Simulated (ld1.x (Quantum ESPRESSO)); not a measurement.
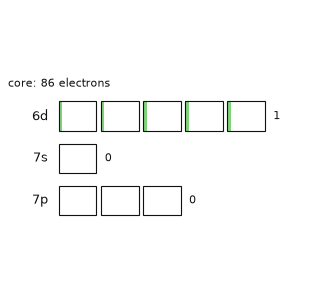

Fig. 1: The valence shells of the reference configuration: a box for each of the 2l + 1 orbitals, shaded by the share of the shell that is filled, with the electron count at the right.

# Pseudopotential generation, with input and output: Fr

- system: francium (Fr, Z = 87), core [Rn], reference valence 6d1 7s0 7p0, valence charge 1.
- method: PAW potential, PBE, scalar-relativistic, made with ld1.x (Quantum ESPRESSO) 7.5

### Input file
```
 &input
   title='Fr', zed=87., rel=1, dft='PBE', iswitch=3,
   config='[Rn] 6d1 7s0 7p0',
   nld=3, rlderiv=4.50, eminld=-2.0, emaxld=5.0, deld=0.02
 /
 &inputp
   pseudotype=3, lpaw=.true., tm=.true., lloc=-1, rcloc=3.05,
   nlcc=.true., new_core_ps=.true., rcore=3.50,
   which_augfun='PSQ', rmatch_augfun_nc=.true.,
   file_pseudopw='Fr.UPF', file_wfcaegen='ae.wfc', file_wfcncgen='nc.wfc', file_beta='beta', file_chi='chi', file_wfcusgen='us.wfc'
 /
6
7S  1  0   0.00   0.00  3.05  3.80  0.0
7S  1  0   0.00   1.35  3.05  3.80  0.0
7P  2  1   0.00   0.00  3.50  4.00  0.0
7P  2  1   0.00   2.75  3.50  4.00  0.0
6D  3  2   1.00   0.00  3.25  4.15  0.0
6D  3  2   0.00   3.90  3.25  4.15  0.0
 &test
   configts(1)='6d1 7s0 7p0'
 /
```

### Input of the test run
```
 &input
   title='Fr', zed=87., rel=1, dft='PBE', iswitch=2,
   config='[Rn] 6d1 7s0 7p0'
 /
 &test
   file_pseudo='Fr.UPF', nconf=5,
   configts(1)='6d1 7s0 7p0',
   configts(2)='6d0 7s1 7p0',
   configts(3)='6d0 7s0.5 7p0',
   configts(4)='6d0 7s0 7p1',
   configts(5)='6d0.5 7s0.5 7p0'
 /
```

Command:
```bash
ld1.x < Fr.in > Fr.out
```

### Output
```
     Program LD1 v.7.5
     --------------------------- All-electron run ----------------------------

     Fr
     scalar relativistic calculation

     atomic number is 87.00
     dft =PBE   lsd =0 sic =0 latt =0  beta=0.20 tr2=1.0E-14
     Exchange-correlation= PBE
                           (   1   4   3   4   0   0   0)
     mesh =1287 r(mesh) = 100.39294 a.u. xmin = -7.00 dx = 0.01250
     1 Ry =  13.60569312 eV, c = 137.03599908

     n l     nl                  e(Ry)          e(Ha)          e(eV)
     1 0     1S 1( 2.00)     -7454.3045     -3727.1522   -101420.9794
     2 0     2S 1( 2.00)     -1363.6925      -681.8462    -18553.9813
     2 1     2P 1( 6.00)     -1152.1702      -576.0851    -15676.0740
     3 0     3S 1( 2.00)      -336.4180      -168.2090     -4577.2005
     3 1     3P 1( 6.00)      -276.8337      -138.4168     -3766.5143
     4 0     4S 1( 2.00)       -81.4308       -40.7154     -1107.9220
     4 1     4P 1( 6.00)       -61.9381       -30.9690      -842.7104
     3 2     3D 1(10.00)      -220.8192      -110.4096     -3004.3987
     5 0     5S 1( 2.00)       -16.3482        -8.1741      -222.4290
     5 1     5P 1( 6.00)       -10.5974        -5.2987      -144.1854
     4 2     4D 1(10.00)       -40.8666       -20.4333      -556.0189
     6 0     6S 1( 2.00)        -2.1360        -1.0680       -29.0617
     5 2     5D 1(10.00)        -4.2815        -2.1407       -58.2524
     4 3     4F 1(14.00)       -17.9941        -8.9971      -244.8223
     6 1     6P 1( 6.00)        -0.9417        -0.4708       -12.8124
     6 2     6D 1( 1.00)        -0.0448        -0.0224        -0.6096
     7 0     7S 1( 0.00)        -0.1851        -0.0926        -2.5184
     7 1     7P 1( 0.00)        -0.0711        -0.0356        -0.9677

     final scf error:  8.1E-15 reached in  36 iterations

     Etot =  -48517.067018 Ry,  -24258.533509 Ha, -660108.325081 eV

     Ekin =   55907.566221 Ry,   27953.783110 Ha,  760661.189254 eV
     Encl = -121915.331706 Ry,  -60957.665853 Ha,-1658742.590175 eV
     Eh   =   18346.422463 Ry,    9173.211232 Ha,  249615.793938 eV
     Exc  =    -855.723997 Ry,    -427.861998 Ha,  -11642.718099 eV

     normalization and overlap integrals

     s(1S/1S) =  1.000000  <r> =   0.0148  <r2> =    0.0003  r(max) =   0.0090
     s(2S/2S) =  1.000000  <r> =   0.0622  <r2> =    0.0046  r(max) =   0.0528
     s(2P/2P) =  1.000000  <r> =   0.0572  <r2> =    0.0040  r(max) =   0.0443
     s(3S/3S) =  1.000000  <r> =   0.1604  <r2> =    0.0295  r(max) =   0.1491
     s(3P/3P) =  1.000000  <r> =   0.1635  <r2> =    0.0310  r(max) =   0.1491
     s(4S/4S) =  1.000000  <r> =   0.3501  <r2> =    0.1382  r(max) =   0.3317
     s(4P/4P) =  1.000000  <r> =   0.3751  <r2> =    0.1597  r(max) =   0.3531
     s(3D/3D) =  1.000000  <r> =   0.1484  <r2> =    0.0258  r(max) =   0.1220
     s(5S/5S) =  1.000000  <r> =   0.7497  <r2> =    0.6283  r(max) =   0.7023
     s(5P/5P) =  1.000000  <r> =   0.8475  <r2> =    0.8069  r(max) =   0.7859
     s(4D/4D) =  1.000000  <r> =   0.3914  <r2> =    0.1764  r(max) =   0.3576
     s(6S/6S) =  1.000000  <r> =   1.7623  <r2> =    3.4832  r(max) =   1.5826
     s(5D/5D) =  1.000000  <r> =   1.0340  <r2> =    1.2209  r(max) =   0.9018
     s(4F/4F) =  1.000000  <r> =   0.3972  <r2> =    0.1863  r(max) =   0.3156
     s(6P/6P) =  1.000000  <r> =   2.2554  <r2> =    5.7736  r(max) =   1.9330
     s(6D/6D) =  1.000000  <r> =   7.1030  <r2> =   64.3050  r(max) =   4.1437
     s(7S/7S) =  1.000000  <r> =   5.4989  <r2> =   34.7065  r(max) =   4.4664
     s(7P/7P) =  1.000000  <r> =   8.7042  <r2> =   86.3138  r(max) =   7.4565

     ------------------------ End of All-electron run ------------------------

     --------------------- Generating PAW atomic setup --------------------

      Generating local potential from pseudized AE potential:
      Matching radius rcloc =   3.0500

      Local pseudo, rcloc= 3.032 Estimated cut-off energy=     2.73 Ry

      Computing core charge for nlcc:

       r > 3.52 : true rho core
      Core charge pseudized with two Bessel functions
      Integrated core pseudo-charge :   7.77
      Wfc-us  7S rcutus= 3.797  Estimated cut-off energy=     8.35 Ry
      Wfc-us  7S rcutus= 3.797  Estimated cut-off energy=     5.26 Ry
      Wfc-us  7P rcutus= 3.991  Estimated cut-off energy=    10.21 Ry
      Wfc-us  7P rcutus= 3.991  Estimated cut-off energy=     8.52 Ry
      Wfc-us  6D rcutus= 4.196  Estimated cut-off energy=     6.30 Ry
      Wfc-us  6D rcutus= 4.196  Estimated cut-off energy=    10.43 Ry

     Required augmentation: PSQ   radius:    4.150000

     Q pseudized with Bessel functions
     Expected ecutrho=      46.0311 due to l1=  2   l2=  2

     Estimated PAW energy = -855.631881 Ryd

     The PAW screened D coefficients
     1.54467    -0.25343     0.00000     0.00000     0.00000     0.00000
    -0.25343     0.33742     0.00000     0.00000     0.00000     0.00000
     0.00000     0.00000     0.14299    -0.07349     0.00000     0.00000
     0.00000     0.00000    -0.07349     0.34764     0.00000     0.00000
     0.00000     0.00000     0.00000     0.00000     0.01747     0.03641
     0.00000     0.00000     0.00000     0.00000     0.03641     0.41723

     The PAW descreened D coefficients (US)
    -0.97134     0.06584     0.00000     0.00000     0.00000     0.00000
     0.06584     0.57836     0.00000     0.00000     0.00000     0.00000
     0.00000     0.00000    -0.44748     0.05196     0.00000     0.00000
     0.00000     0.00000     0.05196     0.61469     0.00000     0.00000
     0.00000     0.00000     0.00000     0.00000     0.09548     0.21673
     0.00000     0.00000     0.00000     0.00000     0.21673     1.05109

     ------------------- End of pseudopotential generation -------------------

     --------------------------- All-electron run ----------------------------

     Fr
     scalar relativistic calculation

     atomic number is 87.00
     dft = SLA  PW   PBX  PBC   lsd =0 sic =0 latt =0  beta=0.20 tr2=1.0E-14
     Exchange-correlation=  SLA  PW   PBX  PBC
                           (   1   4   3   4   0   0   0)
     mesh =1287 r(mesh) = 100.39294 a.u. xmin = -7.00 dx = 0.01250
     1 Ry =  13.60569312 eV, c = 137.03599908

     n l     nl                  e(Ry)          e(Ha)          e(eV)
     1 0     1S 1( 2.00)     -7454.3045     -3727.1522   -101420.9794
     2 0     2S 1( 2.00)     -1363.6925      -681.8462    -18553.9813
     2 1     2P 1( 6.00)     -1152.1702      -576.0851    -15676.0740
     3 0     3S 1( 2.00)      -336.4180      -168.2090     -4577.2005
     3 1     3P 1( 6.00)      -276.8337      -138.4168     -3766.5143
     4 0     4S 1( 2.00)       -81.4308       -40.7154     -1107.9220
     4 1     4P 1( 6.00)       -61.9381       -30.9690      -842.7104
     3 2     3D 1(10.00)      -220.8192      -110.4096     -3004.3987
     5 0     5S 1( 2.00)       -16.3482        -8.1741      -222.4290
     5 1     5P 1( 6.00)       -10.5974        -5.2987      -144.1854
     4 2     4D 1(10.00)       -40.8666       -20.4333      -556.0189
     6 0     6S 1( 2.00)        -2.1360        -1.0680       -29.0617
     5 2     5D 1(10.00)        -4.2815        -2.1407       -58.2524
     4 3     4F 1(14.00)       -17.9941        -8.9971      -244.8223
     6 1     6P 1( 6.00)        -0.9417        -0.4708       -12.8124
     6 2     6D 1( 1.00)        -0.0448        -0.0224        -0.6096
     7 0     7S 1( 0.00)        -0.1851        -0.0926        -2.5184
     7 1     7P 1( 0.00)        -0.0711        -0.0356        -0.9677

     final scf error:  8.1E-15 reached in  36 iterations

     Etot =  -48517.067018 Ry,  -24258.533509 Ha, -660108.325081 eV

     Ekin =   55907.566221 Ry,   27953.783110 Ha,  760661.189254 eV
     Encl = -121915.331706 Ry,  -60957.665853 Ha,-1658742.590175 eV
     Eh   =   18346.422463 Ry,    9173.211232 Ha,  249615.793938 eV
     Exc  =    -855.723997 Ry,    -427.861998 Ha,  -11642.718099 eV

     normalization and overlap integrals

     s(1S/1S) =  1.000000  <r> =   0.0148  <r2> =    0.0003  r(max) =   0.0090
     s(2S/2S) =  1.000000  <r> =   0.0622  <r2> =    0.0046  r(max) =   0.0528
     s(2P/2P) =  1.000000  <r> =   0.0572  <r2> =    0.0040  r(max) =   0.0443
     s(3S/3S) =  1.000000  <r> =   0.1604  <r2> =    0.0295  r(max) =   0.1491
     s(3P/3P) =  1.000000  <r> =   0.1635  <r2> =    0.0310  r(max) =   0.1491
     s(4S/4S) =  1.000000  <r> =   0.3501  <r2> =    0.1382  r(max) =   0.3317
     s(4P/4P) =  1.000000  <r> =   0.3751  <r2> =    0.1597  r(max) =   0.3531
     s(3D/3D) =  1.000000  <r> =   0.1484  <r2> =    0.0258  r(max) =   0.1220
     s(5S/5S) =  1.000000  <r> =   0.7497  <r2> =    0.6283  r(max) =   0.7023
     s(5P/5P) =  1.000000  <r> =   0.8475  <r2> =    0.8069  r(max) =   0.7859
     s(4D/4D) =  1.000000  <r> =   0.3914  <r2> =    0.1764  r(max) =   0.3576
     s(6S/6S) =  1.000000  <r> =   1.7623  <r2> =    3.4832  r(max) =   1.5826
     s(5D/5D) =  1.000000  <r> =   1.0340  <r2> =    1.2209  r(max) =   0.9018
     s(4F/4F) =  1.000000  <r> =   0.3972  <r2> =    0.1863  r(max) =   0.3156
     s(6P/6P) =  1.000000  <r> =   2.2554  <r2> =    5.7736  r(max) =   1.9330
     s(6D/6D) =  1.000000  <r> =   7.1030  <r2> =   64.3050  r(max) =   4.1437
     s(7S/7S) =  1.000000  <r> =   5.4989  <r2> =   34.7065  r(max) =   4.4664
     s(7P/7P) =  1.000000  <r> =   8.7042  <r2> =   86.3138  r(max) =   7.4565

     ------------------------ End of All-electron run ------------------------

     Computing logarithmic derivative in   4.49453

       Warning: n=1, l=0 expected 0 nodes, found 1
       Setting wfc to zero for this iteration
       (This warning will only be printed once per wavefunction)

       Zero norm: self consistency problem; state:  2 (l=  0, j=0.0)

       Warning: n=2, l=1 expected 0 nodes, found 1
       Setting wfc to zero for this iteration
       (This warning will only be printed once per wavefunction)

       Zero norm: self consistency problem; state:  3 (l=  1, j=0.0)
     Computing logarithmic derivative in   4.49453
     Computing the partial wave expansion
     R is outside the sphere for l=    0 j= 0.00
     R is outside the sphere for l=    0 j= 0.00
     R is outside the sphere for l=    1 j= 0.00
     R is outside the sphere for l=    1 j= 0.00
     R is outside the sphere for l=    2 j= 0.00
     R is outside the sphere for l=    2 j= 0.00

     ---------------------- Testing the pseudopotential ----------------------

     Fr
     scalar relativistic calculation

     atomic number is 87.00   valence charge is  1.00
     dft = SLA  PW   PBX  PBC   lsd =0 sic =0 latt =0  beta=0.20 tr2=1.0E-14
     mesh =1287 r(mesh) = 100.39294 xmin = -7.00 dx = 0.01250

     n l     nl             e AE (Ry)        e PS (Ry)    De AE-PS (Ry)
     3 2     6D   1( 1.00)       -0.04481       -0.04481       -0.00000
     1 0     7S   1( 0.00)       -0.18510       -0.18510        0.00000
     2 1     7P   1( 0.00)       -0.07113       -0.07113        0.00000

     eps = 5.2E-17  iter =  3

     Etot =  -48517.067018 Ry,  -24258.533509 Ha, -660108.325081 eV
     Etotps =  -855.631881 Ry,    -427.815940 Ha,  -11641.464795 eV

     Ekin =       0.926070 Ry,       0.463035 Ha,      12.599823 eV
     Encl =      -0.964075 Ry,      -0.482037 Ha,     -13.116906 eV
     Ehrt =       0.130121 Ry,       0.065060 Ha,       1.770385 eV
     Ecxc =    -855.723997 Ry,    -427.861998 Ha,  -11642.718097 eV
     (Ecc =      -5.458499 Ry,      -2.729249 Ha,     -74.266661 eV)

     ---------------------- End of pseudopotential test ----------------------
```

### Output of the test run (extracts)
```
     ---------------------- Testing the pseudopotential ----------------------

     Fr
     scalar relativistic calculation

     atomic number is 87.00   valence charge is  1.00
     dft =SLA  PW   PBX  PBC   lsd =0 sic =0 latt =0  beta=0.20 tr2=1.0E-14
     mesh =1287 r(mesh) = 100.39294 xmin = -7.00 dx = 0.01250

     n l     nl             e AE (Ry)        e PS (Ry)    De AE-PS (Ry)
     3 2     6D   1( 1.00)       -0.04481       -0.04481       -0.00000
     1 0     7S   1( 0.00)       -0.18510       -0.18510        0.00000
     2 1     7P   1( 0.00)       -0.07113       -0.07113        0.00000

     eps = 5.2E-17  iter =  3

     Etot =  -48517.067018 Ry,  -24258.533509 Ha, -660108.325081 eV
     Etotps =  -855.631881 Ry,    -427.815940 Ha,  -11641.464795 eV

     Ekin =       0.926070 Ry,       0.463035 Ha,      12.599823 eV
     Encl =      -0.964075 Ry,      -0.482037 Ha,     -13.116906 eV
     Ehrt =       0.130121 Ry,       0.065060 Ha,       1.770385 eV
     Ecxc =    -855.723997 Ry,    -427.861998 Ha,  -11642.718097 eV
     (Ecc =      -5.458499 Ry,      -2.729249 Ha,     -74.266661 eV)

     ---------------------- End of pseudopotential test ----------------------
```

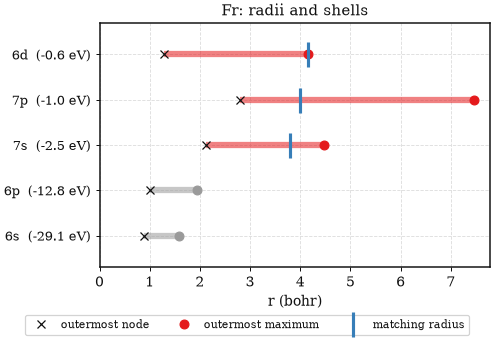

Fig. 2: Outer shells of the all-electron reference atom: each bar runs from the outermost node (or the nucleus) to the outermost maximum of u(r); the tick is the radius chosen for the pseudo-wave. Shells without a tick have no pseudo-wave of their own. Levels, nodes and maxima are from ld1.x, scalar-relativistic.

- Radii against the shells: 7s: 3.80 bohr, between node and maximum; 7p: 4.00 bohr, between node and maximum; 6d: 4.15 bohr, outside the maximum. The s and p channels couldn't be tested for ghost states or cutoffs, since the overlap operator isn't positive definite there.

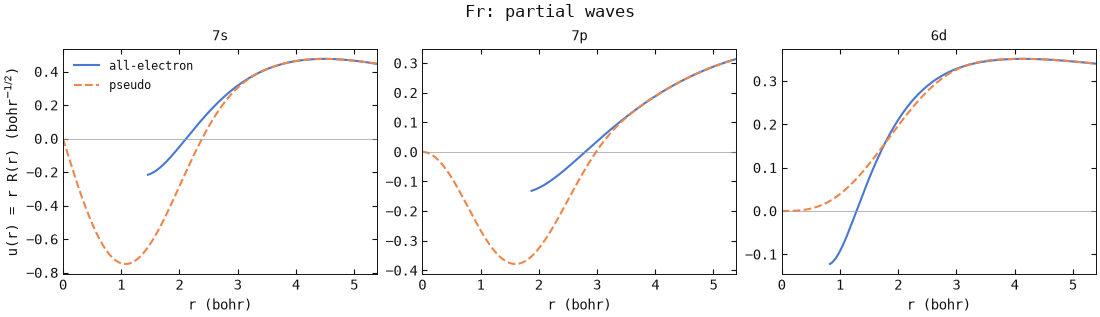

Fig. 3: Partial waves u(r) = r R(r), all-electron (solid) and pseudo (dashed). The innermost oscillations of some all-electron curves aren't drawn. Reference configuration 6d1 7s0 7p0.

- Matching radii: 7s at 3.80 bohr; 7p at 4.00 bohr; 6d at 4.15 bohr. The curves merge smoothly, so the plot gives these only roughly.
- Nodes of the pseudo-waves: 7s has a node at about 2.4 bohr; 7p has a node at about 3.0 bohr; 6d has no node. The node in 7s and 7p is a flaw: the lowest valence state of a channel should be nodeless. The potential isn't sound: its overlap operator has a negative eigenvalue, -0.75.

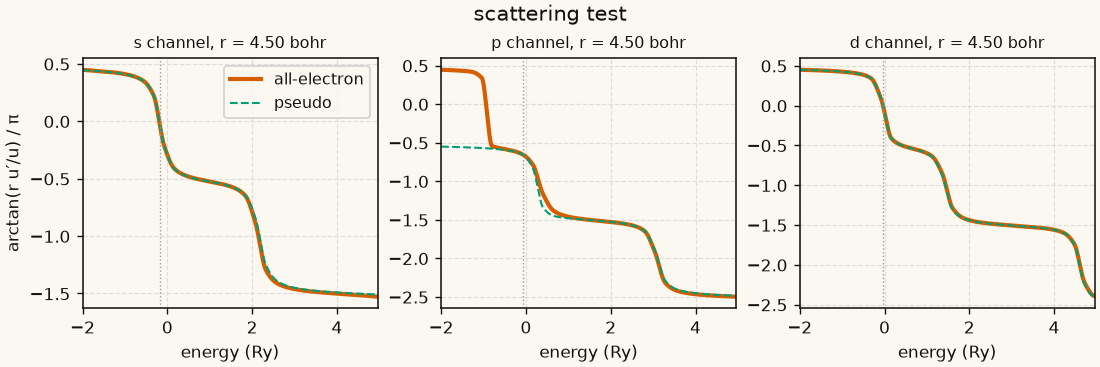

Fig. 4: Unwrapped phase arctan(r u′/u) in units of π against energy, all-electron (solid) and pseudo (dashed); the pseudo phase is matched to the all-electron one at the reference energy. Here u = r R(r). A near-vertical step is a level narrower than the spacing of the points behind the curves. The dotted line marks the reference energy of the channel.

- Range over which the phases agree within 0.05 rad: s: up to about 2.0 Ry; p: between about -0.6 and 0.1 Ry; d: up to about 1.3 Ry.
- First channel to depart above its reference energy: the p channel: its phase error passes 0.05 rad 0.2 Ry above its reference energy, against 1.3 Ry for d.

### Summary

- outcome: generated, but the overlap operator is not positive, so unusable; ld1.x warns of wrong node counts
- configuration tests: test run stopped at test 1 of 4 (negative rho)
- lowest eigenvalue of the overlap operator S in a Bessel basis (separate test): -0.75 (p channel); it is negative, so in a basis up to 400 Ry S is not positive definite
- density cutoff estimated by the generator: 46 Ry
- range over which the phases arctan(r u′/u) at the test radius agree within 0.05 rad (a looser test near the poles than one of phase shifts): s: up to about 2.0 Ry; p: between about -0.6 and 0.1 Ry; d: up to about 1.3 Ry
- hardware: 1 CPU thread, shared host
- wall time: 1.1 s

### Notes

The s and p channels couldn't be tested for ghost states or cutoffs, since the overlap operator isn't positive definite there. ld1.x warns that it found 1 node in place of 0 for 7s and 1 node in place of 0 for 7p. It picks states by counting nodes, so it can end on another state than the one meant. The reference test prints no difference at all for these shells, which can mean that ld1.x kept the all-electron value without solving for the state.
